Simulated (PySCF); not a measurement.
**C4H9NSi (Si(CN)Me3): density, localisation and related maps**

```xyz
15

Si   -0.0035   -0.0042    0.1745
C    -0.0103   -0.0066    2.0510
N    -0.0142   -0.0127    3.2111
C     1.7907   -0.0125   -0.3569
H     1.8636   -0.0436   -1.4557
H     2.3176   -0.8902    0.0468
H     2.3123    0.8908   -0.0060
C    -0.8906    1.5530   -0.3656
H    -0.8855    1.6332   -1.4640
H    -0.3997    2.4487    0.0442
H    -1.9376    1.5504   -0.0265
C    -0.9038   -1.5540   -0.3653
H    -1.9345   -1.5664    0.0204
H    -0.3896   -2.4554    0.0008
H    -0.9478   -1.6065   -1.4648
```

Geometry: PBE0-D3(BJ)/def2-SVP.

Theory: CAM-B3LYP/def2-SVPD, SCF density, gas phase in PySCF 2.14.0.

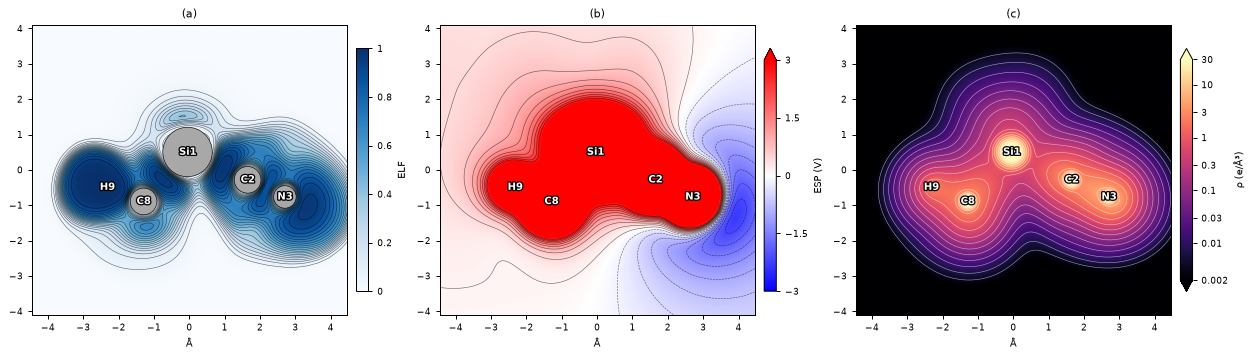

Figure 1. (a) electron localisation function; (b) molecular electrostatic potential; (c) electron density on the plane of atoms Si1, C8 and H9. Grey discs cover the atomic cores in the ELF map.

Read the bonding off the picture.

The plane passes through Si, C, N and H nuclei. C–N (1.16 Å): ρ is about 3.6 e/Å³ halfway; the ELF peaks at about 0.85 between the atoms: a multiple bond. C–Si (1.88 Å): ρ at the midpoint is about 0.88 e/Å³; the ELF peaks at about 1 between the atoms, as expected for a covalent bond. C–H (1.10 Å): the density is about 1.9 e/Å³ at the midpoint; the ELF climbs to about 1 towards the hydrogen, as it does in any bond to H: an ordinary covalent bond to hydrogen. The ELF also peaks beside N3, away from the bonds: lone-pair regions. In this plane, outside the dense part of the molecule, the potential is most negative (−2.3 V) near N3.

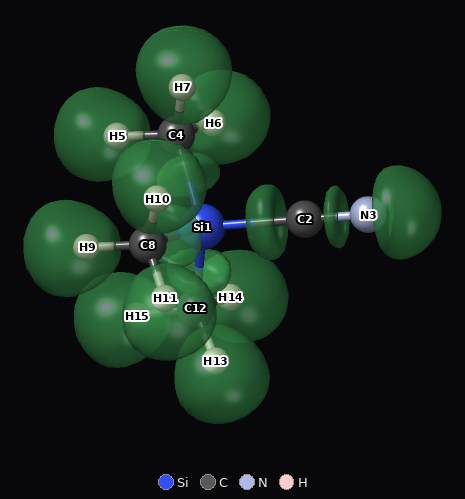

Figure 2. Isosurface of the ELF at 0.85 (green), seen at an oblique angle. Core shells and regions of very low density are left out.

Describe the localisation domains.

The surface consists of one region between bonded C–N atoms (shared pairs), four regions between bonded C–Si atoms (shared pairs), nine regions around hydrogen nuclei and one lobe on N, pointing away from the bonds (lone pairs). Along the contacts the grid gives the following. C–Si (1.87 Å): the ELF peaks at about 0.95 between the atoms (a covalent bond).

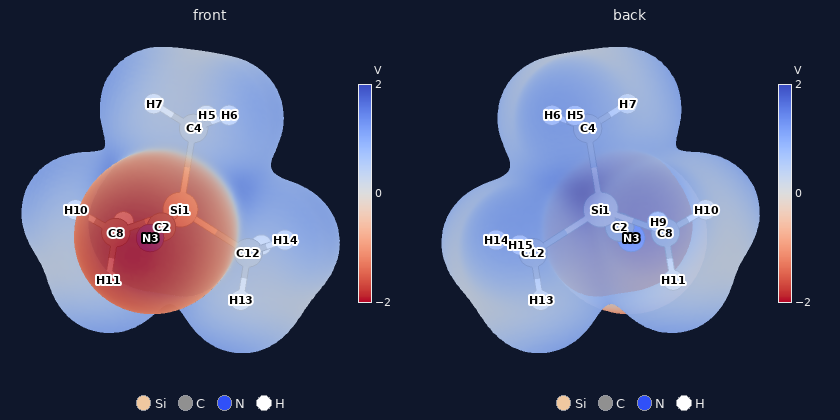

Figure 3. The molecular electrostatic potential painted on the density surface at 0.002 e/bohr³, seen from the front and from behind; the colour scale runs from red (negative) to blue (positive).

Which sites attract a positive test charge, and which a negative one?

A positive charge is drawn to the negative regions and a negative charge to the positive ones. The most negative region (about −1.9 V, or −44 kcal/mol for a unit charge) lies over N3, the most positive (about +1.4 V, or +32 kcal/mol for a unit charge) over Si1. N3 is a likely acceptor of a hydrogen bond.

The TDDFT CAM-B3LYP/def2-SVPD run behind this (15 atoms in its input) took 27 s of wall time on one thread of Intel Xeon 6975P-C, with a peak memory of 0.97 GiB. The host was shared with other jobs, which can slow a run.
